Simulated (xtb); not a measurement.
# C3H12GeSi (SMILES CCC[SiH2][GeH3]) at GFN0-xTB

What is the vertical singlet–triplet gap of C3H12GeSi at GFN0-xTB? 

The calculation is run with xtb 6.7.1.

15 further runs of the same task are left out: 15 set aside as unsound or not needed.

## (1) Starting point

C3H12GeSi: 17 atoms, total charge 0, spin state singlet. As SMILES, `CCC[SiH2][GeH3]`. The shape comes from GFN2-xTB, which is rough for such elements, and wasn't checked as a minimum. This is one conformer, not always the lowest.

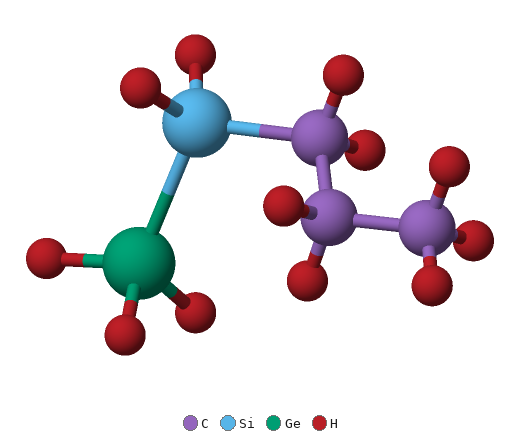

Viewed from a chosen angle; carbon purple, silicon blue, germanium teal, hydrogen red.

## (2) Energy and forces at GFN0-xTB

File struc.tmol:

```
$coord
      4.553389583592      1.198483205499     -1.307047971359  c
      1.768424604686      1.188146403597     -0.574457844625  c
      0.341870353206     -1.019922983983     -1.757199631506  c
     -3.147357757825     -1.012534154836     -0.888416942970  si
     -3.604558096417     -0.586533194561      3.486922645159  ge
      4.758500457159      1.365100357907     -3.346799453018  h
      5.531927565446      2.777160410011     -0.426095446581  h
      5.462820281068     -0.545318267783     -0.706814262394  h
      1.608780541678      1.074914014210      1.486666439504  h
      0.903175704004      2.966492070438     -1.169872751972  h
      1.215226178963     -2.786231095409     -1.141829216283  h
      0.554048802479     -0.946015795249     -3.807269017806  h
     -4.402778411459      1.102711885503     -2.174224392688  h
     -4.312865242450     -3.367491954083     -1.775473283131  h
     -2.801537877019      1.903917967822      4.584966907135  h
     -6.259037486418     -0.858672653769      4.445958653407  h
     -2.170029200692     -2.454206215313      5.070985569127  h
$end
```

The run is started by

```console
xtb struc.tmol --gfn0 --grad --uhf 0 > run.log 2> xtb.err
```

The log of the run:

```text
* xtb version 6.7.1
[...]
[WARNING] Please study the warnings concerning your input carefully
-1- prog_main_parseArguments: The use of '--gfn0' is discouraged, please use '--gfn 0' next time
########################################################################
[...]
          :  # basis functions                  56          :
[...]
          :  # electrons                        32          :
[...]
 Zeroth order Hamiltonian       ...        0 min,  0.000 sec (  9.895%)
[...]
         ::                     SUMMARY                     ::
         :::::::::::::::::::::::::::::::::::::::::::::::::::::
         :: total energy             -16.960929830320 Eh    ::
         :: gradient norm              0.017312909688 Eh/a0 ::
         :: HOMO-LUMO gap              4.905896546602 eV    ::
         ::.................................................::
         :: H0 energy                -17.080973132535 Eh    ::
         :: repulsion energy           0.228463197531 Eh    ::
         :: electrostat energy        -0.103522789872 Eh    ::
         :: -> Gsolv                   0.000000000000 Eh    ::
         ::    -> Gsasa                0.000000000000 Eh    ::
         ::    -> Gshift               0.000000000000 Eh    ::
         :: dispersion energy         -0.004897105444 Eh    ::
         :: short-range corr.          0.000000000000 Eh    ::
         :: add. restraining           0.000000000000 Eh    ::
         :: total charge              -0.000000000000 e     ::
         :::::::::::::::::::::::::::::::::::::::::::::::::::::
[...]
        16        2.0000           -0.4162684             -11.3272 (HOMO)
        17                         -0.2359800              -6.4213 (LUMO)
[...]
     #   Z          covCN         q      C6AA      α(0)
     1   6 c        3.752    -0.363    31.648     8.119
     2   6 c        3.815    -0.035    23.730     7.018
     3   6 c        3.700    -0.458    34.658     8.516
     4  14 si       3.660     0.378   141.859    22.033
     5  32 ge       3.748     0.535   175.933    23.654
     6   1 h        0.925     0.110     1.697     2.037
     7   1 h        0.925     0.100     1.782     2.088
     8   1 h        0.925     0.110     1.700     2.039
     9   1 h        0.924     0.036     2.505     2.475
    10   1 h        0.924     0.052     2.301     2.372
    11   1 h        0.924     0.119     1.622     1.991
    12   1 h        0.924     0.132     1.519     1.928
    13   1 h        0.917    -0.123     6.429     3.966
    14   1 h        0.917    -0.126     6.581     4.012
[...]
          | TOTAL ENERGY              -16.960929830320 Eh   |
          | GRADIENT NORM               0.017312909688 Eh/α |
          | HOMO-LUMO GAP               4.905896546602 eV   |
           -------------------------------------------------
[...]
```

Standard error:

```text
normal termination of xtb
```

It took 0.043 s on 1 thread of AMD EPYC 9R14 (Zen 4), shared host.

## (3) The triplet, same level

File struc.xyz:

```xyz
17

C      2.40955     0.63421    -0.69166
C      0.93581     0.62874    -0.30399
C      0.18091    -0.53972    -0.92987
Si    -1.66551    -0.53581    -0.47013
Ge    -1.90745    -0.31038     1.84520
H      2.51809     0.72238    -1.77105
H      2.92737     1.46961    -0.22548
H      2.89080    -0.28857    -0.37403
H      0.85133     0.56882     0.78671
H      0.47794     1.56980    -0.61907
H      0.64307    -1.47441    -0.60423
H      0.29319    -0.50061    -2.01472
H     -2.32985     0.58353    -1.15055
H     -2.28227    -1.78200    -0.93954
H     -1.48251     1.00751     2.42626
H     -3.31214    -0.45439     2.35270
H     -1.14833    -1.29871     2.68345
```

The run is started by

```console
xtb struc.xyz --grad --json -u 2 --gfn 0 --parallel 1 > struc.out 2> xtb.err
```

The log of the run:

```text
* xtb version 6.7.1
[...]
          :  # basis functions                  56          :
[...]
          :  # electrons                        32          :
[...]
 Zeroth order Hamiltonian       ...        0 min,  0.000 sec (  9.651%)
[...]
         ::                     SUMMARY                     ::
         :::::::::::::::::::::::::::::::::::::::::::::::::::::
         :: total energy             -16.781009325058 Eh    ::
         :: gradient norm              0.061571158229 Eh/a0 ::
         :: HOMO-LUMO gap              0.079811060806 eV    ::
         ::.................................................::
         :: H0 energy                -16.901052627280 Eh    ::
         :: repulsion energy           0.228463197538 Eh    ::
         :: electrostat energy        -0.103522789872 Eh    ::
         :: -> Gsolv                   0.000000000000 Eh    ::
         ::    -> Gsasa                0.000000000000 Eh    ::
         ::    -> Gshift               0.000000000000 Eh    ::
         :: dispersion energy         -0.004897105444 Eh    ::
         :: short-range corr.          0.000000000000 Eh    ::
         :: add. restraining           0.000000000000 Eh    ::
         :: total charge               0.000000000000 e     ::
         :::::::::::::::::::::::::::::::::::::::::::::::::::::
[...]
        17        0.8240           -0.2359800              -6.4213 (HOMO)
        18        0.1760           -0.2330470              -6.3415 (LUMO)
[...]
     #   Z          covCN         q      C6AA      α(0)
     1   6 C        3.752    -0.363    31.648     8.119
     2   6 C        3.815    -0.035    23.730     7.018
     3   6 C        3.700    -0.458    34.658     8.516
     4  14 Si       3.660     0.378   141.859    22.033
     5  32 Ge       3.748     0.535   175.933    23.654
     6   1 H        0.925     0.110     1.697     2.037
     7   1 H        0.925     0.100     1.782     2.088
     8   1 H        0.925     0.110     1.700     2.039
     9   1 H        0.924     0.036     2.505     2.475
    10   1 H        0.924     0.052     2.301     2.372
    11   1 H        0.924     0.119     1.622     1.991
    12   1 H        0.924     0.132     1.519     1.928
    13   1 H        0.917    -0.123     6.429     3.966
    14   1 H        0.917    -0.126     6.581     4.012
[...]
          | TOTAL ENERGY              -16.781009325058 Eh   |
          | GRADIENT NORM               0.061571158229 Eh/α |
          | HOMO-LUMO GAP               0.079811060806 eV   |
           -------------------------------------------------
[...]
```

Standard error:

```text
normal termination of xtb
```

It took 0.044 s on 1 thread of AMD EPYC 9R14 (Zen 4), shared host.

## (4) Outcome

At GFN0-xTB:

```
                                        quantity          value
                           singlet: total energy   -16.96093 Eh
                          singlet: dipole moment         2.00 D
                            singlet: HOMO energy      -11.33 eV
                            singlet: LUMO energy       -6.42 eV
                          singlet: HOMO–LUMO gap        4.91 eV
                      singlet: dispersion energy  -12.86 kJ/mol
               singlet: largest force on an atom     0.557 eV/Å
         singlet: mean polarisability (D4 model)    105.5 bohr³
                           triplet: total energy   -16.78101 Eh
                          triplet: dipole moment         1.99 D
            triplet: HOMO energy (partly filled)       -6.42 eV
                            triplet: LUMO energy       -6.34 eV
                      triplet: dispersion energy  -12.86 kJ/mol
               triplet: largest force on an atom     1.840 eV/Å
         triplet: mean polarisability (D4 model)    105.5 bohr³
vertical energy of the triplet above the singlet       4.896 eV
```

What this shows: The method runs without spin polarisation, so open shells lack the exchange term that lowers high spin: such gaps come out too high and can have the wrong sign. The largest force (singlet) is 0.56 eV/Å: the shape isn't a stationary point for this species at this level. At this shape the triplet lies 4.90 eV (472 kJ/mol) above the singlet.
